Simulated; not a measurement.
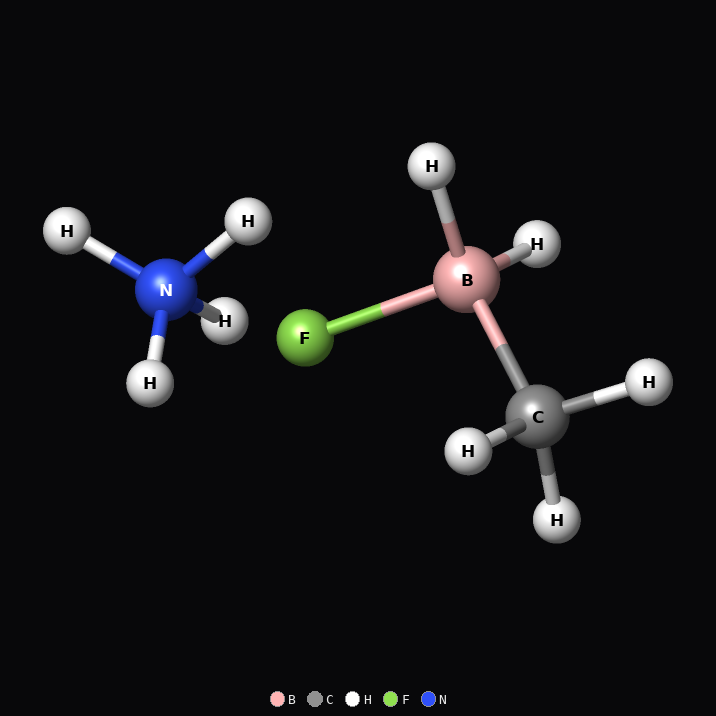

Harmonic vibrations computed with RKS PBE0-D4/def2-TZVP at a stationary point of the same level.

Minimum or transition state?

A minimum: no imaginary frequency, and the lowest mode lies at 61 cm⁻¹.

List the wavenumbers.

33 modes: 61, 106, 149, 223, 312, 421, 466, 484, 614, 652, 789, 937, 951, 1050, 1064, 1202, 1225, 1318, 1403, 1459, 1470, 1525, 1574, 1670, 1723, 2318, 2522, 2994, 3064, 3097, 3460, 3584, 3632 cm⁻¹.

The PBE0-D4/def2-TZVP vibrational analysis behind this (13 atoms in its input) needed 90 s on 4 threads of Arm Neoverse V2. The host was shared, so the time is rough. The program was a development build.
